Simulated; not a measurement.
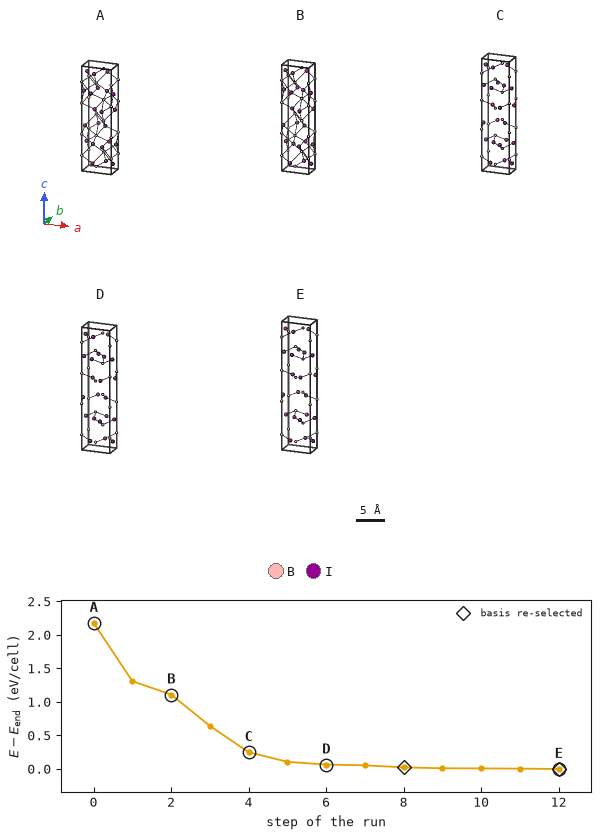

Frames of a relaxation of solid B$_{2}$I$_{3}$ (built on the corundum_167 type) (coarse preliminary run), marked on the history of the run. The picture is a ball-and-stick view of the conventional cell (3 times the calculation's cell), seen slightly off an axis. Lengths and directions refer to the drawn axes.

Case: corundum type (R-3c, No. 167).

The calculation used DFT PBE, scalar-relativistic, plane waves, PAW.

Input file:
```yaml
crystal:
  lattice:
    - [3.5662626668, 2.0589827106, 6.4911336013]
    - [-3.5662626668, 2.0589827106, 6.4911336013]
    - [0.0, -4.1179654214, 6.4911336013]
  atoms:
    - { symbol: B, position: [0.85218, 0.85218, 0.85218] }
    - { symbol: B, position: [0.64782, 0.64782, 0.64782] }
    - { symbol: B, position: [0.14782, 0.14782, 0.14782] }
    - { symbol: B, position: [0.35218, 0.35218, 0.35218] }
    - { symbol: I, position: [0.05625, 0.44375, 0.75] }
    - { symbol: I, position: [0.75, 0.05625, 0.44375] }
    - { symbol: I, position: [0.44375, 0.75, 0.05625] }
    - { symbol: I, position: [0.94375, 0.55625, 0.25] }
    - { symbol: I, position: [0.25, 0.94375, 0.55625] }
    - { symbol: I, position: [0.55625, 0.25, 0.94375] }
basis:
  ecutwfc: 420
kpoints:
  mp_grid: { grid: [3, 3, 3] }
hamiltonian:
  xc: pbe
scf:
  occupations: { method: gaussian, width: 0.1 }
  lower_state_search: "off"
output:
  forces: true
  stress: true
  eigenvalues: true
relax:
  adjacent_minimum: "off"
  f_tol: 0.04
  max_steps: 70
  cell: { stress_tol: 0.4 }
```

Launched with:
```bash
dft run input.yaml --threads 1 --pin off --max-ram 2560MiB --backend cpu --events-out ev --progress --plain --runs-dir out
```

Describe the path.

Answer. Over 10 accepted moves (12 points after the start) the energy falls by 2.180 eV per cell of the calculation. The largest force component goes from 0.44 to 0.0043 eV/Å. The pressure goes from −3.23 to 0.00 GPa. The SCF was repeated twice at an unchanged geometry on a basis and grid sized afresh for the cell, which shifted the energy by 30.5 meV per cell of the calculation at most. The largest moves relative to the cell, 0.66 Å, are those of B1, B2, B3 and B4. B4 goes along +c. Largest moves by element: B 0.66 Å, I 0.36 Å. The volume changes by +13.9 %, with a = b 7.133 → 6.879 Å (−3.6 %), c 19.473 → 23.846 Å (+22.5 %). Among the contacts that change: B1–I5 2.955 → 3.956 Å, B1–I10 2.780 → 2.380 Å. Bond angles that change, for instance: B1–I8–B2 120.4° → 131.8°, I8–B1–I9 101.2° → 107.1°. The space group stays R-3c (No. 167). The run took 2.4 min on 1 thread of Arm Neoverse V1 (shared host), peak memory 0.61 GiB. Energy changes below include the shifts from bases selected anew. From step 0 to 2: I atoms move most (0.30 Å), volume −16.2 %, energy −1.069 eV per cell of the calculation. From step 2 to 4: B atoms move most (0.33 Å), volume +12.0 %, energy −0.860 eV per cell of the calculation. From step 4 to 6: B atoms move most (0.12 Å), volume +13.9 %, energy −0.185 eV per cell of the calculation. From step 6 to 12: B atoms move most (0.08 Å), volume +6.6 %, energy −65.6 meV per cell of the calculation.
